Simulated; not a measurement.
A series of calculations on GaNH₄Cl₂

**1. Relaxation**

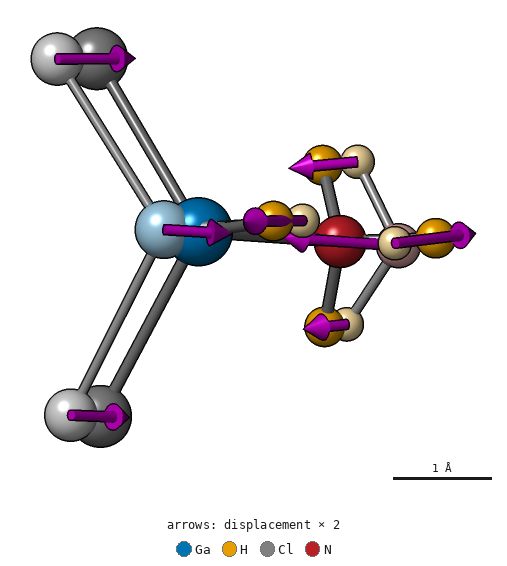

This is a relaxation of GaNH4Cl2. The starting structure is drawn faded, the final one solid; purple arrows show the displacements, magnified 2 times. The two geometries are superimposed by the best rigid fit.

The picture is a ball-and-stick view, seen at a tilt.

The run was meant to prepare an end point of a later path (reaction) calculation, from a guessed geometry; whether the relaxed structure still is that end point isn't judged here.

All numbers below come from RKS B3LYP-D4/def2-SVP.

The input:
```yaml
crystal:
  periodic: [false, false, false]
  atoms:
    - { symbol: Ga, position_ang: [0.031049, 0.258191, -0.032487] }
    - { symbol: H, position_ang: [-0.095104, 0.303495, 1.526729] }
    - { symbol: Cl, position_ang: [1.931934, 0.345974, -1.034559] }
    - { symbol: Cl, position_ang: [-1.708375, 0.085956, -1.287057] }
    - { symbol: "N", position_ang: [0.029256, -2.518743, 1.390083] }
    - { symbol: H, position_ang: [-0.665528, -2.721194, 0.669444] }
    - { symbol: H, position_ang: [0.965241, -2.575149, 0.984246] }
    - { symbol: H, position_ang: [-0.119072, -1.55663, 1.753302] }
basis:
  gaussian: { orbitals: def2-SVP }
hamiltonian:
  xc: b3lyp
  dispersion: d4
relax:
  f_tol: 0.03
  max_steps: 50
```

Command:
```bash
dft run input.yaml --threads 2 --pin off --max-ram 3072MiB --backend cpu --events-out ev --progress --plain --runs-dir out
```

Question: Describe the change and its energy.

Answer: Over 12 geometry steps the energy falls by 122.8 kJ/mol. The largest force component goes from 1 to 0.015 eV/Å. The atom that moves furthest after the best rigid fit is N5 (0.68 Å). Largest moves by element: N 0.68 Å, H 0.65 Å, Cl 0.49 Å, Ga 0.37 Å. Near-neighbour distances that change, for instance: Ga1–N5 3.120 → 2.119 Å, Ga1–Cl3 2.151 → 2.200 Å, N5–H8 1.039 → 1.022 Å, Ga1–H2 1.565 → 1.559 Å. New bonds form, among them: Ga1–N5 (3.12 → 2.12 Å). Among the angles between lasting bonds that change: Cl3–Ga1–Cl4 116.5° → 113.1°, H2–Ga1–Cl3 122.3° → 119.1°, H2–Ga1–Cl4 121.2° → 119.1°.

**2. Relaxation**

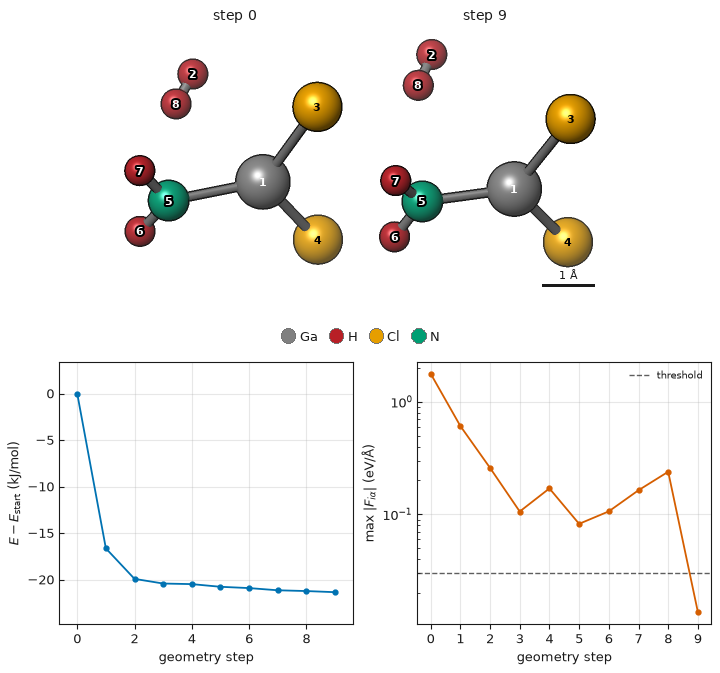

First and last geometry of a relaxation of GaNH4Cl2, with the history of the run. Style: ball-and-stick. Shown at a tilt.

The run was meant to prepare an end point of a later path (reaction) calculation, from a guessed geometry; whether the relaxed structure still is that end point isn't judged here.

All numbers below come from an electronic-structure code, RKS B3LYP-D4/def2-SVP. (no spin polarisation; force threshold 0.03 eV/Å; at most 50 steps)

Question: Read the history and describe the run.

Answer: It converged. The atom that moves furthest after the best rigid fit is H2 (0.60 Å). Largest moves by element: H 0.60 Å, Cl 0.32 Å, Ga 0.19 Å, N 0.08 Å. Among the contacts that change: Ga1–N5 1.878 → 1.801 Å, H2–H8 0.720 → 0.762 Å. The energy falls by 21.4 kJ/mol in 9 geometry steps. The largest force component goes from 1.8 to 0.014 eV/Å. The run took 29 s on 2 threads of Arm Neoverse V2, on a shared host, peak memory 0.23 GiB.

Limits of the set-up: the start holds two separate molecules, 2.3 Å apart at their closest, whose relative position is a soft coordinate.

**3. Path**

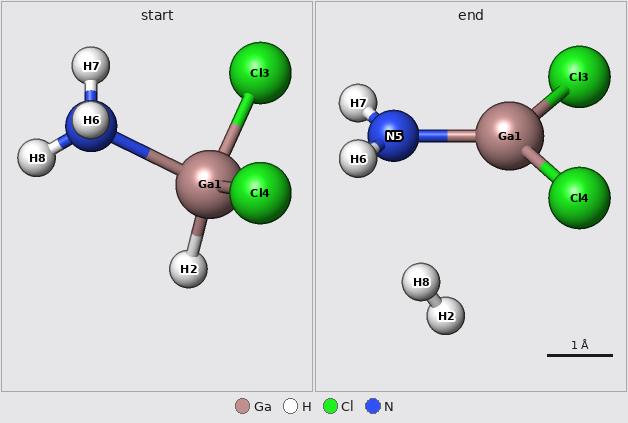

The two relaxed end points of a path for GaNH₄Cl₂. Style: ball-and-stick. Shown from a free direction.

Theory: RKS B3LYP-D4/def2-SVP.

Set-up: 7 movable images; climbing image; force threshold 0.05 eV/Å; iteration limit 60.

Start:
```xyz
8

Ga    0.0077    0.0098    0.2507
H    -0.1692    0.9426    1.4872
Cl    1.9594   -0.0697   -0.7606
Cl   -1.6874   -0.2856   -1.1195
N     0.0555   -1.9845    0.9659
H    -0.7052   -2.4911    0.5048
H     0.9439   -2.3939    0.6644
H    -0.0352   -2.1058    1.9768
```

End:
```xyz
8

Ga    0.1112   -0.7769   -0.5924
H    -0.1539    0.3134    2.7604
Cl    1.9450    0.2793   -0.9464
Cl   -1.7164   -0.0131   -1.4167
N     0.0993   -2.2659    0.4199
H    -0.7292   -2.8358    0.5488
H     0.9463   -2.7047    0.7628
H    -0.1329   -0.3745    2.4334
```

Predict the minimum-energy path and its barrier.

Answer. Forward barrier 2.05 eV, backward barrier 0.86 eV, with image 4 at the top; the reaction energy is +1.18 eV. Breaking: Ga1–H2 (1.56 → 1.87 at the top → 3.54 Å), N5–H8 (1.02 → 1.45 at the top → 2.77 Å). Forming: H2–H8 (3.09 → 0.99 at the top → 0.76 Å). The band is converged. At the top, the vibrational analysis gives one imaginary mode (1308i cm⁻¹), as a transition state must have.

Energies of the converged images:

```
image  path (Å)  E (eV)
    0      0.00   0.000
    1      0.48   0.070
    2      0.96   0.309
    3      1.44   0.999
    4      1.91   2.047
    5      2.47   1.484
    6      3.03   1.215
    7      3.59   1.184
    8      4.15   1.184
```

The geometry at the top of the path:

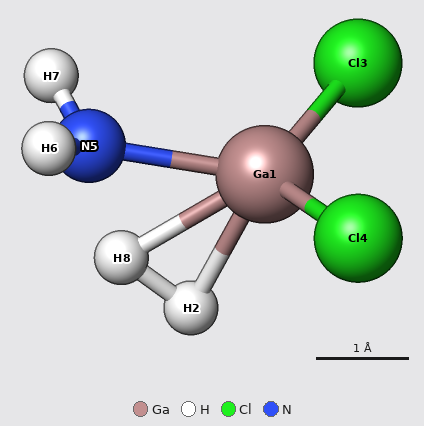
